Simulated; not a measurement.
# Antifluorite-type Li2S, displaced supercell (96 atoms): support functions against a reference

Wanted: errors and times of a linear-scaling basis for antifluorite-type Li2S, displaced supercell (96 atoms). A setting counts as converged where the r.m.s. difference of forces stays under 1 % of the r.m.s. force.

Method: Kohn-Sham DFT, PBE, PAW (set soft_2), plane waves.

## Step 1: Set-up

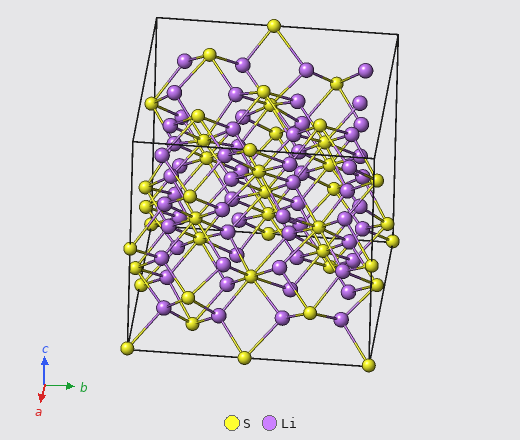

The cell as given, slightly off an axis (sulfur yellow, lithium purple). Some periodic images of atoms are drawn too.

The cell holds 96 atoms: 32 S and 64 Li. Its edges and angles: a = 11.420 Å, b = 11.420 Å, c = 11.420 Å, α = 90.0°, β = 90.0°, γ = 90.0°. It derives from Li2S (fluorite-type), repeated 2×2×2. Antifluorite-type Li2S (a = 5.71 Å), 2 x 2 x 2 conventional cells; every coordinate displaced by a Gaussian of 0.09 Å.

What the set-up can't give: The Brillouin zone is sampled at Γ only, in a cell whose shortest periodic width is 11 Å.

## Step 2: Plane-wave single point

The first run fixes the reference, at a cutoff of 420 eV.

Contents of input.yaml:

```yaml
crystal:
  lattice:
    - [11.42, 0.0, 0.0]
    - [0.0, 11.42, 0.0]
    - [0.0, 0.0, 11.42]
  atoms:
    - { symbol: S, position: [0.00168, 0.99977, 0.00693] }
    - { symbol: Li, position: [0.12517, 0.12603, 0.12442] }
    - { symbol: Li, position: [0.37773, 0.36316, 0.38227] }
    - { symbol: S, position: [0.98747, 0.24469, 0.26176] }
    - { symbol: Li, position: [0.13092, 0.37737, 0.36905] }
    - { symbol: Li, position: [0.3741, 0.14152, 0.12945] }
    - { symbol: S, position: [0.25682, 0.99772, 0.24252] }
    - { symbol: Li, position: [0.37597, 0.12775, 0.38474] }
    - { symbol: Li, position: [0.11525, 0.37254, 0.12565] }
    - { symbol: S, position: [0.24393, 0.24363, 0.9864] }
    - { symbol: Li, position: [0.38754, 0.3897, 0.12106] }
    - { symbol: Li, position: [0.12268, 0.12128, 0.36976] }
    - { symbol: S, position: [0.99224, 0.00028, 0.48098] }
    - { symbol: Li, position: [0.13217, 0.12691, 0.61045] }
    - { symbol: Li, position: [0.36472, 0.36652, 0.87769] }
    - { symbol: S, position: [0.99525, 0.24137, 0.75379] }
    - { symbol: Li, position: [0.11847, 0.37082, 0.87204] }
    - { symbol: Li, position: [0.37354, 0.11804, 0.62598] }
    - { symbol: S, position: [0.26265, 0.0101, 0.74362] }
    - { symbol: Li, position: [0.3803, 0.11371, 0.87504] }
    - { symbol: Li, position: [0.12447, 0.37721, 0.62686] }
    - { symbol: S, position: [0.26686, 0.24414, 0.5032] }
    - { symbol: Li, position: [0.36938, 0.38284, 0.63141] }
    - { symbol: Li, position: [0.12478, 0.13076, 0.87555] }
    - { symbol: S, position: [0.99886, 0.48534, 0.999] }
    - { symbol: Li, position: [0.11824, 0.62633, 0.12548] }
    - { symbol: Li, position: [0.35475, 0.89046, 0.37667] }
    - { symbol: S, position: [0.99921, 0.75121, 0.23684] }
    - { symbol: Li, position: [0.11766, 0.87891, 0.37608] }
    - { symbol: Li, position: [0.3728, 0.63676, 0.12148] }
    - { symbol: S, position: [0.25306, 0.50375, 0.24795] }
    - { symbol: Li, position: [0.3723, 0.63623, 0.38083] }
    - { symbol: Li, position: [0.11858, 0.88356, 0.12721] }
    - { symbol: S, position: [0.24748, 0.76366, 0.01108] }
    - { symbol: Li, position: [0.37565, 0.87046, 0.12731] }
    - { symbol: Li, position: [0.12539, 0.62702, 0.37775] }
    - { symbol: S, position: [0.01297, 0.50665, 0.49141] }
    - { symbol: Li, position: [0.11714, 0.62265, 0.61078] }
    - { symbol: Li, position: [0.36854, 0.88062, 0.88035] }
    - { symbol: S, position: [0.00389, 0.75138, 0.74607] }
    - { symbol: Li, position: [0.12904, 0.87982, 0.89338] }
    - { symbol: Li, position: [0.38509, 0.63474, 0.6362] }
    - { symbol: S, position: [0.24359, 0.50009, 0.76616] }
    - { symbol: Li, position: [0.38303, 0.62428, 0.87668] }
    - { symbol: Li, position: [0.13343, 0.86849, 0.63604] }
    - { symbol: S, position: [0.25337, 0.7523, 0.50373] }
    - { symbol: Li, position: [0.36545, 0.88741, 0.62359] }
    - { symbol: Li, position: [0.11597, 0.63442, 0.86838] }
    - { symbol: S, position: [0.48721, 0.00654, 0.00486] }
    - { symbol: Li, position: [0.62682, 0.12445, 0.1352] }
    - { symbol: Li, position: [0.87575, 0.37714, 0.36572] }
    - { symbol: S, position: [0.49879, 0.24459, 0.25477] }
    - { symbol: Li, position: [0.629, 0.37075, 0.37437] }
    - { symbol: Li, position: [0.85454, 0.13369, 0.12449] }
    - { symbol: S, position: [0.75222, 0.00335, 0.24458] }
    - { symbol: Li, position: [0.87497, 0.12074, 0.37555] }
    - { symbol: Li, position: [0.62486, 0.37314, 0.12051] }
    - { symbol: S, position: [0.76288, 0.24627, 0.00243] }
    - { symbol: Li, position: [0.86715, 0.36285, 0.11352] }
    - { symbol: Li, position: [0.62636, 0.12495, 0.37982] }
    - { symbol: S, position: [0.51351, 0.01616, 0.49083] }
    - { symbol: Li, position: [0.62192, 0.12975, 0.61947] }
    - { symbol: Li, position: [0.86862, 0.37096, 0.88542] }
    - { symbol: S, position: [0.50093, 0.2509, 0.72743] }
    - { symbol: Li, position: [0.61978, 0.38073, 0.86502] }
    - { symbol: Li, position: [0.87469, 0.12778, 0.6353] }
    - { symbol: S, position: [0.74459, 0.99166, 0.7414] }
    - { symbol: Li, position: [0.87111, 0.11114, 0.86637] }
    - { symbol: Li, position: [0.63123, 0.37974, 0.63134] }
    - { symbol: S, position: [0.74313, 0.24618, 0.49836] }
    - { symbol: Li, position: [0.87935, 0.36683, 0.63184] }
    - { symbol: Li, position: [0.61833, 0.12027, 0.85924] }
    - { symbol: S, position: [0.50032, 0.49259, 0.98202] }
    - { symbol: Li, position: [0.62883, 0.63561, 0.11943] }
    - { symbol: Li, position: [0.88033, 0.87174, 0.3768] }
    - { symbol: S, position: [0.51927, 0.75759, 0.2497] }
    - { symbol: Li, position: [0.6336, 0.87476, 0.37114] }
    - { symbol: Li, position: [0.88261, 0.62747, 0.13339] }
    [... 12 atom lines left out ...]
    - { symbol: S, position: [0.74526, 0.50294, 0.74538] }
    - { symbol: Li, position: [0.87589, 0.63965, 0.86919] }
    - { symbol: Li, position: [0.6186, 0.85914, 0.60604] }
    - { symbol: S, position: [0.74291, 0.75603, 0.49661] }
    - { symbol: Li, position: [0.86863, 0.87377, 0.62179] }
    - { symbol: Li, position: [0.62759, 0.63225, 0.8645] }
kpoints:
  mp_grid: { grid: [1, 1, 1] }
hamiltonian:
  xc: pbe
scf:
  occupations: { method: fixed }
output:
  forces: true
  stress: true
  populations: intrinsic
  dos:
    method: { smearing: { sigma: 0.1 } }
    de: 0.1
    projected: { site_lists: { Li: [Li], S: [S] } }
  eigenvalues: true
  write_density: true
  write_potential: true
  volumetric_format: npy
  elf: true
```

Run with:

```console
dft run input.yaml --threads 4 --pin off --max-ram 8192MiB --backend cpu --events-out ev --progress --plain --runs-dir out
```

Numbers of over 12 decimals in the logs are rounded to 6 here.

The log of the run:

```text
Engine: dft, aarch64-unknown-linux-gnu
Pseudopotentials: kind: paw
Pseudopotential: S, paw, valence charge 6, recommended cutoff 420 eV (normal), S.paw
Pseudopotential: Li, paw, valence charge 3, recommended cutoff 420 eV (normal), Li.paw
[... 5 lines on functional and potentials left out ...]
Crystal: 96 atoms, lattice volume = 1489.355 Å³
Basis set: ecut = 420 eV, 29039 PW (Γ), exchange–correlation on 160×160×160 points (8 copies of the dense FFT grid, shifted against one another)
Bands: 288, of which v1, the nominal top of the filled ones, is band 192 counted from 1 (191 counted from 0)
Symmetry: 1 space group operations
Space group: P1 (ITA 1), of the structure as read, at distance tolerance 1.1e-4 Å
k-points: 1
[... 5 lines on functional and potentials left out ...]
Initial density: superposition of atomic densities (neutral atoms: chi_scale 0, normalization atom), corrected by the library's trained network
Initial wavefunctions: pseudopotential atomic-orbital guess
Functional: x = pbe(κ = 0.804, μ = 0.219515), c = pbe(β = 0.066725)
SCF iter   1: F=—  HF=-42091.730192 eV  |F-HF|=—  |Δ(HF+E_count)|=         —  Δρ=4.82e-4  dr2=5.79e-3  ethr=1.77e-3  ⟨swp⟩=5.0  Hψ=953  notcnv=0  defer=93
preconditioner: auto → Resta (q_TF=auto, 2.177 Å⁻¹)  ε∞=3.1  [insulator: Δε(μ)=3.225 eV  Ē_g=10.532 eV  n_scr=250 (ndim 8)  ℏωp=15.4 eV  f_vac=0.002  ε∞_Penn≈3.1]
SCF iter   2: F=—  HF=-42091.685611 eV  |F-HF|=—  |Δ(HF+E_count)|=   4.46e-2  Δρ=2.05e-4  dr2=7.42e-4  ethr=1.51e-6  ⟨swp⟩=2.0  Hψ=462  notcnv=0  defer=94
SCF iter   3: F=—  HF=-42091.686705 eV  |F-HF|=—  |Δ(HF+E_count)|=   1.09e-3  Δρ=8.72e-5  dr2=1.49e-4  ethr=1.93e-7  ⟨swp⟩=2.0  Hψ=294  notcnv=0  defer=94
SCF iter   4: F=—  HF=-42091.686922 eV  |F-HF|=—  |Δ(HF+E_count)|=   2.18e-4  Δρ=1.76e-5  dr2=8.68e-6  ethr=3.88e-8  ⟨swp⟩=2.0  Hψ=324  notcnv=0  defer=93
SCF iter   5: F=—  HF=-42091.686833 eV  |F-HF|=—  |Δ(HF+E_count)|=   8.90e-5  Δρ=6.18e-6  dr2=8.88e-7  ethr=2.26e-9  ⟨swp⟩=2.0  Hψ=388  notcnv=0  defer=92
SCF iter   6: F=-42091.686834 eV  HF=-42091.686834 eV  |F-HF|=3.74e-8  |Δ(HF+E_count)|=   9.41e-7  Δρ=1.23e-6  dr2=3.23e-8  ethr=2.60e-11  ⟨swp⟩=23.0  Hψ=2997  notcnv=0
SCF 1 converged in 6 iterations: F = -42091.686834 eV  dr2 = 3.23e-8
  greatest PAW one-centre occupation: 1.000 electrons in one spin orbital (limit 2), on the Li atom at site 53 (counted from 0), in its partial waves of l = 0
SCF converged after 6 iterations
Free energy (F): -42091.686834 eV
Harris-Foulkes:  -42091.686834 eV  (|F-HF|=3.74e-8)
Internal energy: -42091.686834 eV  (E = F + TS)
E sigma→0 (E₀):  -42091.686834 eV
Fermi energy:    2.408830 eV
--- Per-component energies (eV) ---
  E_band       = -5705.164062
  E_kinetic    = 4894.651707
  E_local      = -12003.341879  (includes V_loc(G=0)·N_el)
  E_nonlocal   = -1216.807260
  E_hartree    = 3675.138509
  E_xc         = -3848.500948
  E_vxc        = -3753.900404  (∫ρ·V_xc dr)
  E_paw        = -20560.249961  (= ΣΔE_a)
  E_vpaw       = -976.044868  (= ΣTr[D̂ρ^β])
  E_aug_tail   = 0.000963  (compensation charges beyond the density's cutoff)
  E_ewald      = -13032.577966
  E_smearing   = -0.000000  (= −TS)
  E_closure    = -0.000000  (closes the sum)
  Σ components = -42091.686834   (vs F -42091.686834, Δ=0.00e0)
--- Forces (eV/Å), atoms counted from 1 ---
  atom   1  S     -0.32639205     0.21071131    -0.44474022
  atom   2  Li    -0.12074323     0.00532698    -0.00060105
  atom   3  Li     0.17741319     0.50014223    -0.21619087
  atom   4  S      0.98458376     0.26972813    -0.72572086
  atom   5  Li    -0.03152190    -0.19708588     0.04183368
  atom   6  Li    -0.13716962    -0.34160770    -0.19479943
  atom   7  S     -0.63556190     0.49113349     0.43825119
  atom   8  Li     0.21954113    -0.22747473    -0.47793613
  atom   9  Li     0.22243413    -0.07759744     0.00647476
  atom  10  S      0.31765315     0.28988401     0.91545385
  atom  11  Li    -0.36978994    -0.25177023     0.21279898
  atom  12  Li     0.10461443     0.09837823    -0.10231442
  atom  13  S      0.63045988    -0.10372572     1.28669724
  atom  14  Li    -0.22079420    -0.13720365     0.24915931
[...]
atom  95  Li     0.16782591     0.03130918    -0.01121872
  atom  96  Li     0.10960914    -0.27709722     0.36696457
  max |Σ_I F_I| component: 2.26e-5 eV/Å
--- Stress (GPa, compression-positive) ---
        0.905333       0.038318       0.078288
        0.038318       1.009779      -0.132422
        0.078288      -0.132422       0.900192
  P = ⅓ Tr σ = 0.9384 GPa (9.384 kbar)
--- Band table (eV) ---
  k-point 0: bands = ["-42.3866", "-42.3242", "-42.3160", "-42.2999", [... 272 levels ...], "10.3493", "10.3773", "10.3989", "10.4281", "10.4365", "10.4390", "10.4501", "10.4879", "10.5220", "10.5251", "10.5475", "10.5545"]
--- intrinsic populations: 96 sites ---
  site symbol       q [e]
     0      S      7.2813
     1     Li      2.3598
     2     Li      2.3581
[...]
95     Li      2.3603
  spilling = 0.000000 (of n_electrons = 384.000000)
```

Elapsed: 18 s, on 4 threads of Arm Neoverse V1, shared host; peak memory 1.5 GiB; 69 s of CPU time.

The run gave:

```yaml
free_energy: -42091.6868 eV
free_energy_per_atom: -438.4551 eV/atom
scf_cycles: 6
pressure: 0.9384 GPa
r_m_s_force_component: 0.4134 eV/Å
longest_force: 1.911 eV/Å
fermi_energy: 2.409 eV
spacing_of_highest_filled_and_lowest_empty_level: 3.219 eV
```

The r.m.s. force component of 0.41 eV/Å sets the scale for the differences below.

## Step 3: Support functions medium

The cell is solved in localised support functions.

This step: Kohn-Sham DFT, PBE, PAW (set soft_2), localised support functions (medium).

input.yaml, the sections that differ from step 2:

```yaml
scf:
  occupations: { method: fixed }
  eigensolver: { kind: { support_functions: { accuracy: medium } } }
  max_iter: 150
output:
  forces: true
  eigenvalues: true
# crystal, kpoints, hamiltonian: as in step 2
```

The log of the run:

```text
Warning: scf.eigensolver.kind.support_functions: disabling space-group detection — the functions' gradient is summed over unrotated k-points, so no spatial operation reduces the k-mesh or symmetrises the density; time reversal is kept, so that k and −k are solved as one point where they differ and the mesh holds both, and exact exchange and, on two spinor components, a DFT+U term hold to it where the run has them: [...]
settings of this run that can trade accuracy for cost: scf.eigensolver.kind.support_functions [...]
[...]
Crystal: 96 atoms, lattice volume = 1489.355 Å³
Basis set: ecut = 420 eV, 29039 PW (Γ), exchange–correlation on 160×160×160 points (8 copies of the dense FFT grid, shifted against one another)
Bands: 231, of which v1, the nominal top of the filled ones, is band 192 counted from 1 (191 counted from 0)
Symmetry: 1 space group operations
k-points: 1
[...]
SCF iter   1: F=—  HF=-42082.134155 eV  |F-HF|=—  |Δ(HF+E_count)|=         —  Δρ=2.47e-2  dr2=1.11e1  ethr=1.00e-1
[...]
SCF iter   8: F=—  HF=-42091.699865 eV  |F-HF|=—  |Δ(HF+E_count)|=   5.31e-4  Δρ=9.15e-6  dr2=3.47e-6  ethr=5.25e-9  κ⁻¹=3.9e-7(r=6)
SCF iter   9: F=-42091.700263 eV  HF=-42091.700263 eV  |F-HF|=1.32e-7  |Δ(HF+E_count)|=   3.98e-4  Δρ=4.22e-6  dr2=3.43e-7  ethr=9.04e-10
SCF 1 converged in 9 iterations: F = -42091.704212 eV  dr2 = 3.43e-7
[...]
SCF converged after 9 iterations
Stability not checked: this state was not tested for a lower state beside it, because the mixer in use, unlike msr1, does not test its closes by its own steps (another_mixer; see scf.mixing.algorithm and scf.lower_state_search)
Free energy (F): -42091.704212 eV
[...]
Internal energy: -42091.704212 eV  (E = F + TS)
E sigma→0 (E₀):  -42091.704212 eV
Fermi energy:    2.408648 eV
[...]
Σ components = -42091.704212   (vs F -42091.704212, Δ=0.00e0)
--- Forces (eV/Å), atoms counted from 1 ---
  atom   1  S     -0.32633420     0.21076877    -0.44471080
  atom   2  Li    -0.12080500     0.00496802    -0.00046679
  atom   3  Li     0.17658419     0.49951160    -0.21715171
  atom   4  S      0.98447940     0.26950762    -0.72566785
[...]
atom  96  Li     0.10847220    -0.27835921     0.36690991
  max |Σ_I F_I| component: 1.05e-2 eV/Å
--- Band table (eV) ---
[...]
```

Run time: 77 s. Hardware: 4 threads; peak memory 2.7 GiB.

The program notes that the band table was not solved further than the SCF left it and it switched symmetry off.

Keys that differ from the reference: support_functions.accuracy = "medium" and scf.max_iter = 150.

Forces differ from the reference by 0.71 meV/Å r.m.s., 0.17 % of their size, well within a tolerance of 1 %; the energy by -0.18 meV/atom. It took 77 s and 9 cycles; the reference's time can't be set against it, since the two runs asked for unlike analyses.

## Step 4: Support functions low

With localised support functions most steps grow linearly with size, though the diagonalisation grows faster unless the density matrix is cut; this run measures error and cost at this size.

This step: Kohn-Sham DFT, PBE, PAW (set soft_2), localised support functions (low).

input.yaml, the sections that differ from step 3:

```yaml
scf:
  occupations: { method: fixed }
  eigensolver: { kind: { support_functions: { accuracy: low } } }
  max_iter: 150
# crystal, kpoints, hamiltonian, output: as in step 3
```

The log of the run:

```text
[...]
Crystal: 96 atoms, lattice volume = 1489.355 Å³
Basis set: ecut = 420 eV, 29039 PW (Γ), exchange–correlation on 160×160×160 points (8 copies of the dense FFT grid, shifted against one another)
Bands: 231, of which v1, the nominal top of the filled ones, is band 192 counted from 1 (191 counted from 0)
Symmetry: 1 space group operations
k-points: 1
[...]
SCF iter   1: F=—  HF=-42082.134155 eV  |F-HF|=—  |Δ(HF+E_count)|=         —  Δρ=2.47e-2  dr2=1.11e1  ethr=1.00e-1
[...]
SCF iter   7: F=—  HF=-42091.699334 eV  |F-HF|=—  |Δ(HF+E_count)|=   8.83e-4  Δρ=2.44e-5  dr2=2.02e-5  ethr=3.49e-8  κ⁻¹=5.2e-6(r=5)
SCF iter   8: F=-42091.699866 eV  HF=-42091.699865 eV  |F-HF|=1.18e-6  |Δ(HF+E_count)|=   5.31e-4  Δρ=9.15e-6  dr2=3.47e-6  ethr=5.25e-9
SCF 1 converged in 8 iterations: F = -42091.704210 eV  dr2 = 3.47e-6
[...]
SCF converged after 8 iterations
[...]
Free energy (F): -42091.704210 eV
[...]
Internal energy: -42091.704210 eV  (E = F + TS)
E sigma→0 (E₀):  -42091.704210 eV
Fermi energy:    2.408528 eV
[...]
Σ components = -42091.704210   (vs F -42091.704210, Δ=0.00e0)
--- Forces (eV/Å), atoms counted from 1 ---
  atom   1  S     -0.32630704     0.21081604    -0.44464214
  atom   2  Li    -0.12084132     0.00498109    -0.00048703
  atom   3  Li     0.17662715     0.49954169    -0.21709292
  atom   4  S      0.98445508     0.26945544    -0.72573517
[...]
atom  96  Li     0.10848147    -0.27835718     0.36692703
  max |Σ_I F_I| component: 1.06e-2 eV/Å
--- Band table (eV) ---
[...]
```

Wall time 70 s (4 threads); peak memory 2.7 GiB.

Keys that differ from the reference: support_functions.accuracy = "low" and scf.max_iter = 150.

Forces differ from the reference by 0.72 meV/Å r.m.s., 0.17 % of their size, well within a tolerance of 1 %; the energy by -0.18 meV/atom. It took 70 s and 8 cycles; the reference's time can't be set against it, since the two runs asked for unlike analyses.

## Step 5: Support functions high

With localised support functions most steps grow linearly with size, though the diagonalisation grows faster unless the density matrix is cut; this run measures error and cost at this size.

This step: Kohn-Sham DFT, PBE, PAW (set soft_2), localised support functions (high).

input.yaml, the sections that differ from step 4:

```yaml
scf:
  occupations: { method: fixed }
  eigensolver: { kind: { support_functions: { accuracy: high } } }
  max_iter: 150
# crystal, kpoints, hamiltonian, output: as in step 4
```

The log of the run:

```text
[...]
Crystal: 96 atoms, lattice volume = 1489.355 Å³
Basis set: ecut = 420 eV, 29039 PW (Γ), exchange–correlation on 160×160×160 points (8 copies of the dense FFT grid, shifted against one another)
Bands: 231, of which v1, the nominal top of the filled ones, is band 192 counted from 1 (191 counted from 0)
Symmetry: 1 space group operations
k-points: 1
[...]
SCF iter   1: F=—  HF=-42085.212023 eV  |F-HF|=—  |Δ(HF+E_count)|=         —  Δρ=2.49e-2  dr2=1.13e1  ethr=1.00e-1
[...]
SCF iter  10: F=—  HF=-42091.712279 eV  |F-HF|=—  |Δ(HF+E_count)|=   1.52e-5  Δρ=1.64e-6  dr2=3.02e-8  ethr=1.35e-10  κ⁻¹=2.1e-8(r=7)
SCF iter  11: F=-42091.712291 eV  HF=-42091.712291 eV  |F-HF|=2.24e-9  |Δ(HF+E_count)|=   1.13e-5  Δρ=5.26e-7  dr2=4.21e-9  ethr=7.86e-12
SCF 1 converged in 11 iterations: F = -42091.712377 eV  dr2 = 4.21e-9
[...]
SCF converged after 11 iterations
[...]
Free energy (F): -42091.712377 eV
[...]
Internal energy: -42091.712377 eV  (E = F + TS)
E sigma→0 (E₀):  -42091.712377 eV
Fermi energy:    2.408725 eV
[...]
Σ components = -42091.712377   (vs F -42091.712377, Δ=0.00e0)
--- Forces (eV/Å), atoms counted from 1 ---
  atom   1  S     -0.32648013     0.21077746    -0.44467250
  atom   2  Li    -0.12074853     0.00535073    -0.00056406
  atom   3  Li     0.17736828     0.50014496    -0.21622317
  atom   4  S      0.98461762     0.26970779    -0.72584396
[...]
atom  96  Li     0.10954865    -0.27714927     0.36698933
  max |Σ_I F_I| component: 2.82e-4 eV/Å
--- Band table (eV) ---
[...]
```

The job ended after 3.5 min (4 threads; peak memory 4.9 GiB; 14 min of CPU time).

Keys that differ from the reference: support_functions.accuracy = "high" and scf.max_iter = 150.

Forces differ from the reference by 0.062 meV/Å r.m.s., 0.015 % of their size, well within a tolerance of 1 %; the energy by -0.27 meV/atom. It took 3.5 min and 11 cycles; the reference's time can't be set against it, since the two runs asked for unlike analyses.

(Part 1 of 3 ends here.)

[Logs are printed without paths, hosts, clocks, repeated set-up lines and the standing remarks that a program may print on its own settings, such as how far it seeks lower states.]

[Hosts, paths, dates, database ids (printed as entryN), source tags and the programs' standing remarks are cut or masked in the printed files.]
